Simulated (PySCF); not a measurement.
# NMR shielding calculation, with input and output: C2H7GeNO

- system: C2H7GeNO, SMILES C[C](=O)[GeH2][NH2]
- method: GIAO PBE0/pcSseg-1 NMR shielding, non-relativistic, gas phase (PySCF 2.14.0)

The geometry comes from this level: GFN2-xTB. Figures and captions count atoms from 1; the log counts them from 0 in places.

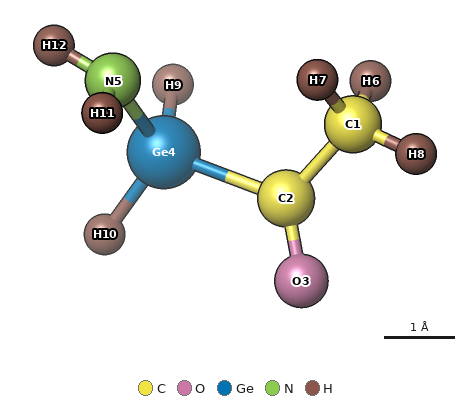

Figure 1. The structure as given in the input (ball-and-stick view, seen at a tilt; atoms are numbered from 1 in the order of the input). Sticks mark near contacts. Bond lengths as drawn: C–C 1.50 Å, C–Ge 2.01 Å, C–H 1.09 Å, C–O 1.20 Å, Ge–H 1.51 to 1.52 Å, Ge–N 1.82 Å and H–N 1.01 Å.

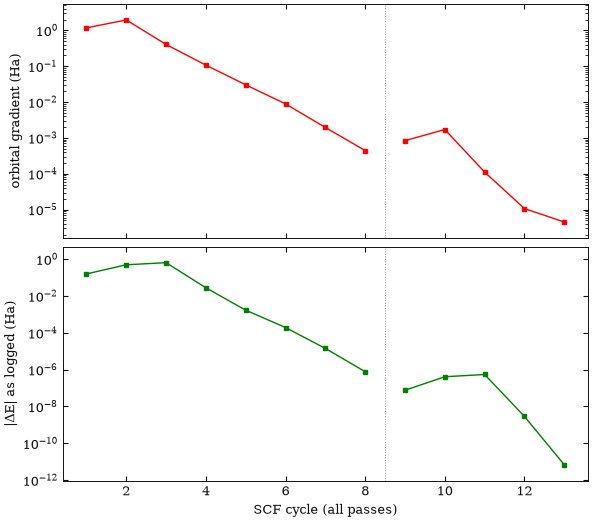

Figure 2. Convergence of the self-consistent field: orbital gradient and size of the energy change against the SCF cycle. The dotted line marks the change from a coarse to the final integration grid. The first 8 cycles use a coarse grid, the final grid takes over at cycle 9, and the field converges after 13 cycles in all.

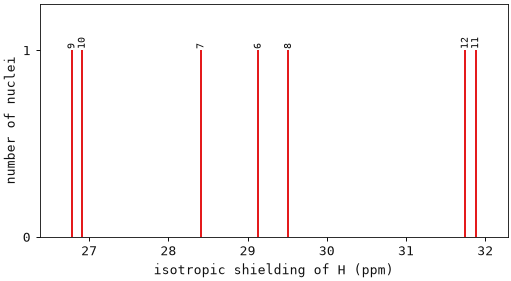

Figure 3. Isotropic shieldings of the hydrogen nuclei in this fixed geometry, labelled by atom number; shielding grows to the right, so chemical shift grows to the left. The least shielded is H9 (26.8 ppm), the most shielded H11 (31.9 ppm).

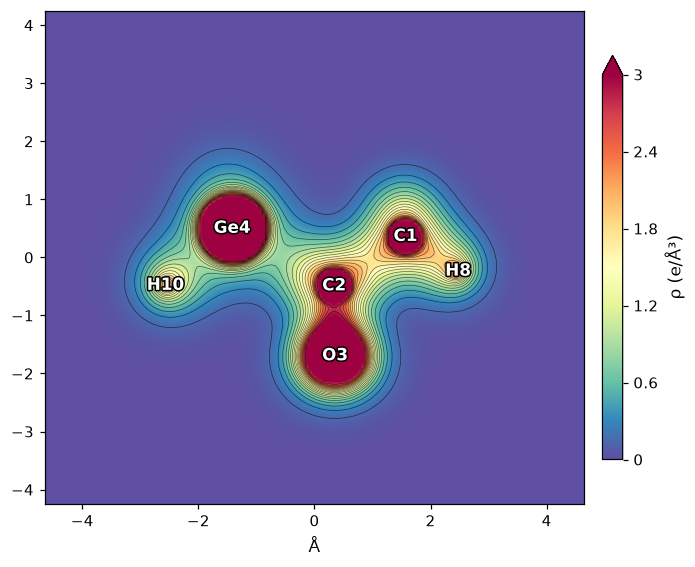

Figure 4. Electron density on the plane of atoms C2, C1 and H8. Atoms in the plane: C, O, Ge and H. C–O (1.20 Å): ρ at the midpoint is about 3.3 e/Å³. C–C (1.50 Å): ρ at the midpoint is about 1.8 e/Å³. C–Ge (2.01 Å): ρ at the midpoint is about 0.84 e/Å³. C–H (1.09 Å): ρ at the midpoint is about 2 e/Å³. Ge–H (1.52 Å): ρ at the midpoint is about 1.1 e/Å³, with its minimum of 0.93 e/Å³ about 0.9 Å from Ge.

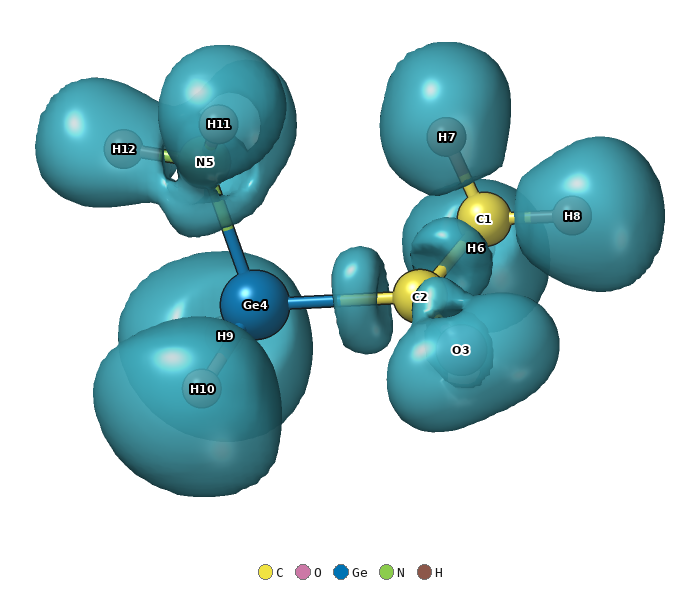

Figure 5. Isosurface of the electron localisation function at 0.75 (cyan), seen at a tilt. Only the valence region is drawn (cores and ρ < 0.01 e/Å³ removed). Along the contacts the grid gives the following. C–O (1.20 Å): the ELF peaks at about 0.85 between the atoms; a multiple bond by its length, whose ELF region spreads away from the axis.

These pictures come from the run below.

## Input
```
{"job": {"kind": "nmr", "xc": "PBE0", "basis": "pcSseg-1"}, "charge": 0, "multiplicity": 1}
C     -1.651843     0.307628     0.789053
C     -0.987038    -0.652815    -0.144657
O     -1.579035    -1.339178    -0.936898
Ge     1.020693    -0.720823    -0.039708
N      1.581537     0.986530    -0.350112
H     -1.413311     0.012984     1.810588
H     -1.222346     1.295375     0.625662
H     -2.730183     0.331672     0.646907
H      1.565298    -1.016907     1.336472
H      1.551676    -1.761404    -1.006668
H      1.296245     1.394661    -1.230498
H      2.569507     1.161592    -0.232011
```

The first line tells a small driver script what to run in PySCF; the rest is the geometry in Å.

Command:
```bash
OMP_NUM_THREADS=1 python <driver script> task.json out
```

## Output
```
coarse grid: 45384 points
cycle   1  E = -2286.4729845757  dE = -1.579e-01  |g| = 1.173e+00  |ddm| = 3.166e+00
cycle   2  E = -2285.9757458201  dE =  4.972e-01  |g| = 1.948e+00  |ddm| = 2.186e+00
cycle   3  E = -2286.6207667778  dE = -6.450e-01  |g| = 4.034e-01  |ddm| = 1.824e+00
cycle   4  E = -2286.6485842133  dE = -2.782e-02  |g| = 1.070e-01  |ddm| = 2.985e-01
cycle   5  E = -2286.6502771884  dE = -1.693e-03  |g| = 3.022e-02  |ddm| = 9.010e-02
cycle   6  E = -2286.6504707940  dE = -1.936e-04  |g| = 8.882e-03  |ddm| = 2.704e-02
cycle   7  E = -2286.6504850012  dE = -1.421e-05  |g| = 1.953e-03  |ddm| = 8.738e-03
cycle   8  E = -2286.6504857747  dE = -7.735e-07  |g| = 4.440e-04  |ddm| = 1.949e-03
final grid: 95264 points
cycle   9  E = -2286.6504880941  dE =  7.592e-08  |g| = 8.384e-04  |ddm| = 1.371e-03
cycle  10  E = -2286.6504876832  dE =  4.109e-07  |g| = 1.714e-03  |ddm| = 1.836e-03
cycle  11  E = -2286.6504882281  dE = -5.449e-07  |g| = 1.115e-04  |ddm| = 1.193e-03
cycle  12  E = -2286.6504882310  dE = -2.882e-09  |g| = 1.070e-05  |ddm| = 8.921e-05
cycle  13  E = -2286.6504882310  dE = -6.821e-12  |g| = 4.512e-06  |ddm| = 1.032e-05
converged SCF energy = -2286.6504882310

GIAO shielding tensors (ppm)
atom      isotropic    diamagn.    paramagn.     s11        s22        s33       span
  0 C      146.795     251.933    -105.138    113.560    136.208    190.618     77.058
  1 C      -49.830     252.388    -302.218   -129.965   -108.570     89.045    219.010
  2 O     -491.663     400.570    -892.233  -1300.220   -490.479    315.709   1615.929
  3 Ge    1458.988    2755.731   -1296.742   1325.355   1469.505   1582.106    256.751
  4 N      267.771     317.467     -49.696    233.416    263.949    305.948     72.533
  5 H       29.133      29.632      -0.499     25.969     29.497     31.932      5.963
  6 H       28.409      30.583      -2.174     24.621     29.827     30.778      6.157
  7 H       29.515      28.677       0.837     26.693     27.086     34.766      8.073
  8 H       26.780      29.132      -2.351     21.072     22.193     37.076     16.004
  9 H       26.911      28.831      -1.919     20.325     22.013     38.396     18.071
 10 H       31.878      31.950      -0.072     24.180     27.667     43.787     19.607
 11 H       31.747      30.141       1.606     23.491     27.106     44.642     21.151
```

## Key numbers

| quantity | value |
| --- | --- |
| outcome | converged |
| total energy | −2286.650488 hartree |
| HOMO | −6.74 eV |
| LUMO | −1.03 eV |
| dipole moment | 2.42 D |
| isotropic shielding, C | −49.8 to 146.8 ppm |
| isotropic shielding, O | −491.7 ppm |
| isotropic shielding, Ge | 1459.0 ppm |
| isotropic shielding, N | 267.8 ppm |
| isotropic shielding, H | 26.8 to 31.9 ppm |
| hardware | 1 CPU thread, shared host |
| wall time | 19 s |
| peak memory | 0.72 GiB |

Spin–orbit coupling is left out, which matters for the heavy atoms.

Hardware used: one thread of Arm Neoverse V1. The machine was shared with other jobs.
